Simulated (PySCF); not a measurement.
Molecule: C₈H₁₄O, SMILES CC(=O)C1CCCCC1.

Simulated rotational absorption lines between 2 and 8 GHz at 10 K: rigid rotor with the equilibrium constants and dipole of one optimised conformer (PBE0-D3(BJ)/def2-SVP, PySCF 2.14.0), commonest isotopes; no centrifugal distortion, hyperfine structure, internal rotation or nuclear-spin weights; lines within 1 MHz of each other are summed.

What are the rotational constants, and what kind of rotor is it?

Rotational constants A, B, C = 2.479, 1.364, 1.121 GHz; Ray's κ = −0.64, an asymmetric top on the prolate side.

Which dipole components drive the lines?

|μa|, |μb|, |μc| = 0.40, 2.31, 1.13 D; b-type lines carry 92 % of the intensity in this range.

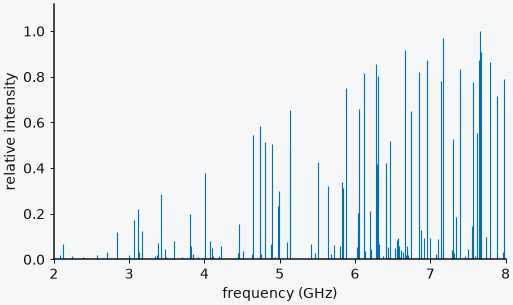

Note: coarse grid, loose stop and no frequency check, small forces are noise and the end may be a saddle.

Timing: the PBE0-D3(BJ)/def2-SVP geometry optimisation behind this (23 atoms in its input) took 3.4 min of wall time on one thread (processor not recorded).
